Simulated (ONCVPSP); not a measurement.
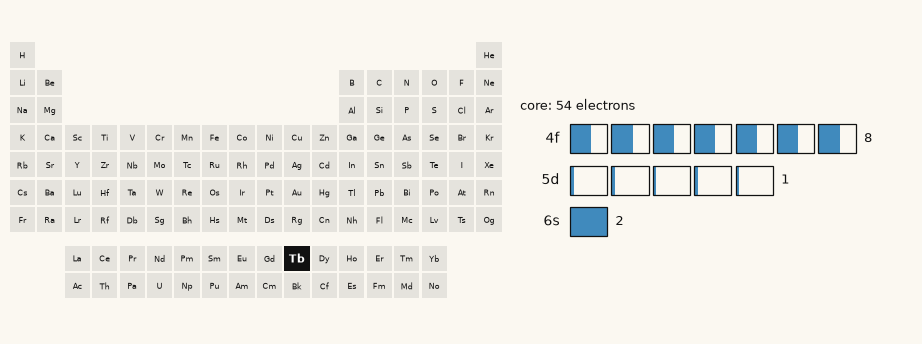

*Left, the place of terbium in the periodic table; right, the valence shells of the reference configuration: a box for each of the 2l + 1 orbitals, shaded by the share of the shell that is filled, with the electron count at the right.*

## Tb: pseudopotential generation

- system: terbium (Tb, Z = 65), core [Xe], reference valence 4f8 5d1 6s2, valence charge 11.
- method: ONCV potential, PBE, scalar-relativistic, made with ONCVPSP 4.0.1

### The input
```
# ATOM AND REFERENCE CONFIGURATION
# atsym  z   nc   nv     iexc    psfile
  Tb 65.00   11    3        4      upf
#
#   n    l    f
    1    0    2.00
    2    0    2.00
    2    1    6.00
    3    0    2.00
    3    1    6.00
    3    2   10.00
    4    0    2.00
    4    1    6.00
    4    2   10.00
    5    0    2.00
    5    1    6.00
    4    3    8.00
    5    2    1.00
    6    0    2.00
#
# PSEUDOPOTENTIAL AND OPTIMIZATION
# lmax
    3
#
#   l,   rc,      ep,       ncon, nbas, qcut
    0    3.35    0.00    4    8    1.50
    1    3.65    0.37    4    6    2.10
    2    3.45    0.00    3    8    3.70
    3    1.35    0.00    4    8   13.50
#
# LOCAL POTENTIAL
# lloc, lpopt,  rc(5),   dvloc0
    4    2    1.05    3.00
#
# VANDERBILT-KLEINMAN-BYLANDER PROJECTORs
# l, nproj, debl
    0    3    2.70
    1    3    3.80
    2    2    2.50
    3    2    3.30
#
# MODEL CORE CHARGE
# icmod, fcfact, rcfact
    0    0.00    0.00
#
# LOG DERIVATIVE ANALYSIS
# epsh1, epsh2, depsh
   -2.00    5.00    0.02
#
# OUTPUT GRID
# rlmax, drl
    6.00    0.01
#
# TEST CONFIGURATIONS
# ncnf
    4
# nvcnf
#   n    l    f
    3
    4    3    9.00
    5    2    0.00
    6    0    2.00
#
    3
    4    3    9.00
    5    2    0.00
    6    0    1.00
#
    3
    4    3    9.00
    5    2    0.00
    6    0    0.00
#
    3
    4    3   10.00
    5    2    0.00
    6    0    0.00
#
```

Hardware: 1 CPU thread, shared host.

Command:
```bash
oncvpsp.x < Tb.dat > Tb.out
```

### Log (extracts)
```
ONCVPSP  (Optimized Norm-Conservinng Vanderbilt PSeudopotential)
scalar-relativistic version 4.0.1

#   n    l    f        energy (Ha)
    1    0    2.00    -1.9061389E+03
    2    0    2.00    -3.1618985E+02
    2    1    6.00    -2.8096581E+02
    3    0    2.00    -7.0356182E+01
    3    1    6.00    -5.9495645E+01
    3    2   10.00    -4.5352339E+01
    4    0    2.00    -1.4148191E+01
    4    1    6.00    -1.0568174E+01
    4    2   10.00    -5.6550368E+00
    5    0    2.00    -1.8842955E+00
    5    1    6.00    -1.0249071E+00
    4    3    8.00    -3.2962952E-01
    5    2    1.00    -8.9064890E-02
    6    0    2.00    -1.5414008E-01

Reference configufation results
  iterations    33
  all-electron total energy (Ha)   -1.17087901D+04

Begin loop to  construct optimized pseudo wave functions
and semi-local pseudopoentials for all angular momenta

   Wellstate for l =  0  n =  9
     eigenvalue =   2.5459
     asymptotic potential =   3.0459
     half-point radius =  5.5279

   Wellstate for l =  0  n = 11
     eigenvalue =   5.2459
     asymptotic potential =   5.7459
     half-point radius =  5.5937

Calculating optimized projector #   1

 for l=   0

    Fraction of norm inside rc  0.373797
    Optimizing pswf for qcut=   1.50 a_B^-1,  ecut=   1.12 Ha
    Residual kinetic energy error=  6.65D-03 Ha

    Energy error per electron        Cutoff
         Ha          eV             Ha
         0.01000     0.27211        0.87
         0.00100     0.02721        4.51
         0.00010     0.00272       13.89
         0.00001     0.00027       16.80

Calculating optimized projector #   2

 for l=   0

    Fraction of norm inside rc  0.213752
    Optimizing pswf for qcut=   1.50 a_B^-1,  ecut=   1.12 Ha
    Residual kinetic energy error=  8.13D-01 Ha

    Energy error per electron        Cutoff
         Ha          eV             Ha
         0.01000     0.27211        9.38
         0.00100     0.02721       19.12
         0.00010     0.00272       22.41
         0.00001     0.00027       28.22

Calculating optimized projector #   3

 for l=   0

    Fraction of norm inside rc  0.141256
    Optimizing pswf for qcut=   1.50 a_B^-1,  ecut=   1.12 Ha
    Residual kinetic energy error=  1.18D+00 Ha

    Energy error per electron        Cutoff
         Ha          eV             Ha
         0.01000     0.27211       10.94
         0.00100     0.02721       19.45
         0.00010     0.00272       23.37
         0.00001     0.00027       26.64

WARNING wellstate: moderately localized bound state found for n= 6 l=  1
WARNING scattering state with energy  0.05000000
WARNING will be used for the first projector

   Wellstate for l =  1  n =  7
     eigenvalue =   0.0500
     asymptotic potential =   0.5500
     half-point radius = 25.7578

   Wellstate for l =  1  n = 10
     eigenvalue =   3.8500
     asymptotic potential =   4.3500
     half-point radius =  5.7936

   Wellstate for l =  1  n = 13
     eigenvalue =   7.6500
     asymptotic potential =   8.1500
     half-point radius =  6.1124

Calculating optimized projector #   1

 for l=   1

    Fraction of norm inside rc  0.075095
    Optimizing pswf for qcut=   2.10 a_B^-1,  ecut=   2.20 Ha
    Residual kinetic energy error=  3.42D-05 Ha

    Energy error per electron        Cutoff
         Ha          eV             Ha
         0.01000     0.27211        0.28
         0.00100     0.02721        1.14
         0.00010     0.00272        1.91
         0.00001     0.00027        3.21

Calculating optimized projector #   2

 for l=   1

    Fraction of norm inside rc  0.180735
    Optimizing pswf for qcut=   2.10 a_B^-1,  ecut=   2.20 Ha
    Residual kinetic energy error=  1.09D+00 Ha

    Energy error per electron        Cutoff
         Ha          eV             Ha
         0.01000     0.27211        8.82
         0.00100     0.02721       11.05
         0.00010     0.00272       14.63
         0.00001     0.00027       19.08

Calculating optimized projector #   3

 for l=   1

    Fraction of norm inside rc  0.118472
    Optimizing pswf for qcut=   2.10 a_B^-1,  ecut=   2.20 Ha
    Residual kinetic energy error=  1.63D+00 Ha

    Energy error per electron        Cutoff
         Ha          eV             Ha
         0.01000     0.27211       13.80
         0.00100     0.02721       16.58
         0.00010     0.00272       22.22
         0.00001     0.00027       30.43

   Wellstate for l =  2  n =  9
     eigenvalue =   2.4109
     asymptotic potential =   2.9109
     half-point radius =  6.5063

Calculating optimized projector #   1

 for l=   2

    Fraction of norm inside rc  0.735655
    Optimizing pswf for qcut=   3.70 a_B^-1,  ecut=   6.86 Ha
    Residual kinetic energy error=  1.65D-05 Ha

    Energy error per electron        Cutoff
         Ha          eV             Ha
         0.01000     0.27211        4.09
         0.00100     0.02721        5.18
         0.00010     0.00272        6.29
         0.00001     0.00027        8.85

Calculating optimized projector #   2

 for l=   2

    Fraction of norm inside rc  0.168141
    Optimizing pswf for qcut=   3.70 a_B^-1,  ecut=   6.86 Ha
    Residual kinetic energy error=  2.50D-03 Ha

    Energy error per electron        Cutoff
         Ha          eV             Ha
         0.01000     0.27211        5.95
         0.00100     0.02721        9.62
         0.00010     0.00272       28.96
         0.00001     0.00027       58.23

   Wellstate for l =  3  n =  6
     eigenvalue =   2.9704
     asymptotic potential =   3.4704
     half-point radius =  3.0024

Calculating optimized projector #   1

 for l=   3

    Fraction of norm inside rc  0.877408
    Optimizing pswf for qcut=  13.50 a_B^-1,  ecut=  91.07 Ha
    Residual kinetic energy error=  3.25D-06 Ha

    Energy error per electron        Cutoff
         Ha          eV             Ha
         0.01000     0.27211       65.89
         0.00100     0.02721       74.66
         0.00010     0.00272       81.50
         0.00001     0.00027       87.82

Calculating optimized projector #   2

 for l=   3

    Fraction of norm inside rc  0.100521
    Optimizing pswf for qcut=  13.50 a_B^-1,  ecut=  91.07 Ha
    Residual kinetic energy error=  1.61D-05 Ha

    Energy error per electron        Cutoff
         Ha          eV             Ha
         0.01000     0.27211       66.10
         0.00100     0.02721       76.85
         0.00010     0.00272       84.99
         0.00001     0.00027      100.71

Construct Vanderbilt / Kleinmman-Bylander projectors

B matrix Hermiticity error, ll=   0
   1   2    7.5039E-05
   1   3    1.3491E-04
   2   3   -1.3828E-04

  Orthonormal projector coefficients  9.9408E+00  3.7598E+00  9.1400E-01

B matrix Hermiticity error, ll=   1
   1   2    3.5129E-05
   1   3   -1.1452E-04
   2   3    1.3822E-04

  Orthonormal projector coefficients  9.4915E+00  3.4016E+00  5.2397E-01

B matrix Hermiticity error, ll=   2
   1   2   -8.2689E-05

  Orthonormal projector coefficients  3.9299E+00 -5.7326E-01

B matrix Hermiticity error, ll=   3
   1   2   -6.2055E-04

  Orthonormal projector coefficients -2.2393E+01 -7.0285E+00

Pseudoatom total energy  -42.475680

Diagnostic tests using Vanderbilt-Kleinman-Bylander pseudopotentials
  1 or more projectors used as specified by nproj input data

   l    rcore       rmatch      e in        delta e   norm test  slope test

   0   3.3594857   3.4614869  -0.1541401  -0.0000002   1.0000099   1.0000236
   0   3.3594857   3.4614869   2.5458599   0.0000169   1.0001633   1.0001633
   0   3.3594857   3.4614869   5.2458599   0.0001105   1.0001300   1.0001300

   1   3.6529567   3.7638683   0.0500000   0.0000004   0.9999930   0.9999930
   1   3.6529567   3.7638683   3.8500000   0.0000254   0.9999211   0.9999211
   1   3.6529567   3.7638683   7.6500000   0.0001141   0.9999702   0.9999702

   2   3.4614869   3.5665852  -0.0890649  -0.0000196   0.9999837   0.9998219
   2   3.4614869   3.5665852   2.4109351   0.0002838   0.9997630   0.9997630

   3   1.3532553   1.3943430  -0.3296295  -0.0000002   1.0002798   1.0002796
   3   1.3532553   1.3943430   2.9703705   0.0001545   1.0002909   1.0002909

 Testing for bound ghosts
   n   l    E NL Schr. Eq   E Basis Diag.   E Cutoff

   1   0       -0.154140       -0.153304     30.75

   2   1       -0.049096       -0.044337     16.54

   3   2       -0.089084       -0.088726     28.76

   4   3       -0.329630       -0.328627    212.54

 Testing for highly-localized positive-energy ghosts
       l    <radius>/rc     E Basis Diag.   E Cutoff

       0        0.635937        0.758930     30.75  WARNING - GHOST(+)

       0        0.606965        6.602088     30.75  WARNING - GHOST(+)

       1        0.539931        4.225990     16.54  WARNING - GHOST(+)

       2        0.981469        6.056073     28.76  WARNING - GHOST(+)

Test configuration 0

   n   l     f        eae           eps        diff
   1   0  2.0000-1906.13887598
   2   0  2.0000 -316.18985362
   2   1  6.0000 -280.96581276
   3   0  2.0000  -70.35618238
   3   1  6.0000  -59.49564544
   3   2 10.0000  -45.35233908
   4   0  2.0000  -14.14819133
   4   1  6.0000  -10.56817405
   4   2 10.0000   -5.65503685
   5   0  2.0000   -1.88429549
   5   1  6.0000   -1.02490714
   4   3  8.0000   -0.32962952   -0.32962968   -1.58D-07
   5   2  1.0000   -0.08906489   -0.08908447   -1.96D-05
   6   0  2.0000   -0.15414008   -0.15414029   -2.13D-07

    Total energies and differences
      AE_ref= -1.17087901D+04  AE_tst= -1.17087901D+04  dif=  0.00D+00
      PS_ref= -4.24756801D+01  PS_tst= -4.24756801D+01  dif= -1.86D-11
      PSP excitation error=  1.86D-11

Test configuration 1

sratom123: lschfb convergence ERROR n,l,iter=   4   3   4
```

### Outcome

```tsv
quantity	value
outcome	ended with an error
wall time	3.5 s
```

### Diagnosis

The generator stopped with the message “sratom123: lschfb convergence ERROR n,l,iter= 4 3 4”. In words: the all-electron bound-state solver failed for one shell. It was at work on the f channel when it stopped.
